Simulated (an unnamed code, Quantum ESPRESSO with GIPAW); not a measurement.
# The ²⁷Al spectrum of Sr₄Al₁₄O₂₅ glass and what it is made of

The model of aluminate glass has 43 atoms (Sr₄Al₁₄O₂₅). It was melted and quenched by classical molecular dynamics and then relaxed with PBE. GIPAW shieldings (PBE, Quantum ESPRESSO) of its 14 Al atoms became shifts by a line fitted to 7 measured values of crystals (zero: Al³⁺ in water), with a scatter of 4.0 ppm, and field gradients by the unnamed code gave the quadrupolar shapes. The spectrum is drawn for fast spinning at 14.1 T, each atom's line broadened by 5 ppm. The legend counts the atoms of each kind, where the number in square brackets is that of bonded anions.

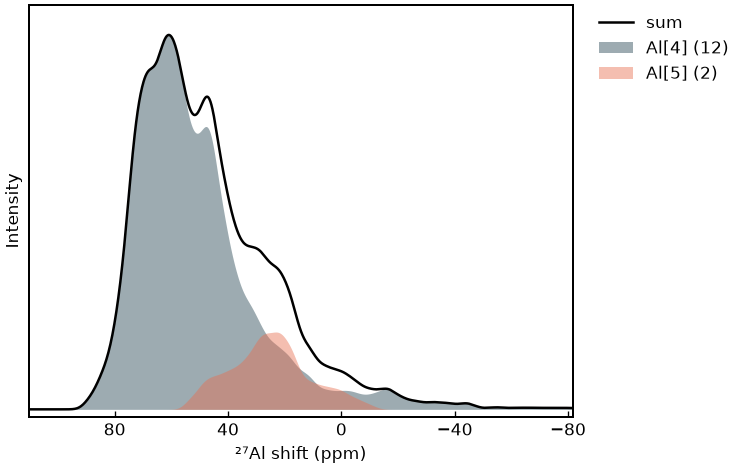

On average the isotropic shift is 79.4 ppm for Al[4] and 53.3 ppm for Al[5]. No two atoms of a glass have quite the same surroundings, which spreads their shifts into a band. Its humps here come from there being just 14 atoms. At 14.1 T the second-order quadrupolar effect moves the lines to the right of these isotropic shifts, by 28 ppm on average, and gives them a tail; both fall with the square of the field. The cell is small and was cooled many orders of magnitude faster than a real melt, so the shares of the kinds of atom aren't those of the real glass; how the kinds differ is what it shows.

Values given without a source come from calculations.

Wall times in the study that this comes from, which may hold more runs than are used here (PBE, Sr4Al14O25, 43 atoms), on shared hosts:

| program | run | k-mesh | cutoff | hardware | wall time |
| --- | --- | --- | --- | --- | --- |
| unnamed code | cell relaxation | 2×2×2 | 420 eV | 4 threads of Arm Neoverse V1 | 2.9 min |
| unnamed code | SCF and fields at the nuclei | 2×2×2 | 420 eV | 4 threads of Arm Neoverse V1 | 27 s |

Each time is that of one step. Some steps read the files of earlier runs, which need not all be listed here.

[This study's Quantum ESPRESSO runs used a patched development version (8.0dev).]
